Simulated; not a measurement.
# Electron bands of PtS₂

A single layer of PtS₂ with a hexagonal cell, 2.4 Å from its lowest to its highest nuclei, a = 3.538 Å in the plane. These bands were computed with PBEsol (a plane-wave cutoff of 420 eV and 12 × 12 × 1 k-points). Dots are the computed points. Zero is the top of the valence band.

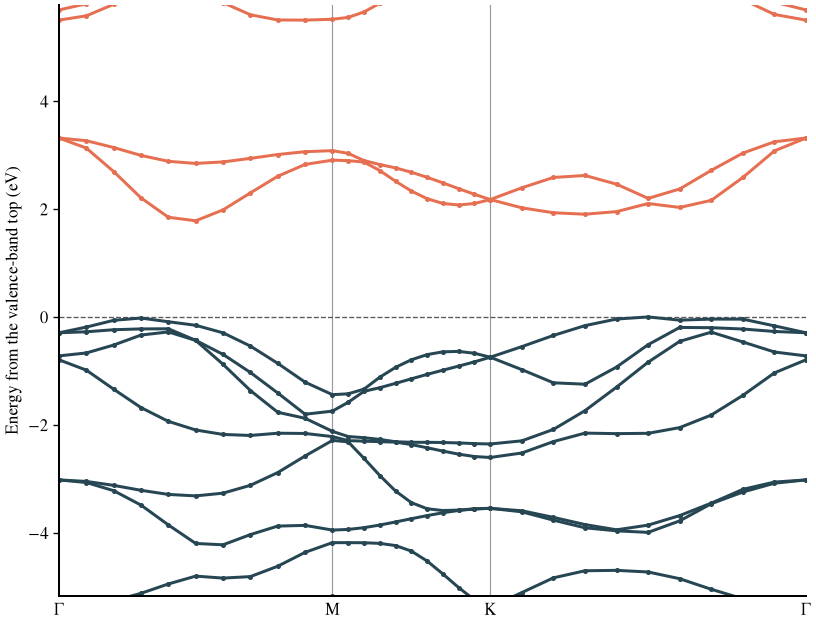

Along this path the valence-band top lies between Γ and K (about 50 % of the way from Γ) and the conduction-band bottom between Γ and M (about 50 % of the way from Γ). The gap between them is 1.78 eV and indirect; the smallest vertical gap is 1.94 eV, between Γ and M (about 50 % of the way from Γ). Gaps from PBEsol tend to fall short of measured ones, often by a third or more. Spin–orbit coupling is left out.

Measured cost: 19 s on 12 threads of Arm Neoverse V1, shared host (SCF and bands, PBEsol, PtS2, 3 atoms, k-mesh 12×12×1, cutoff 420 eV).
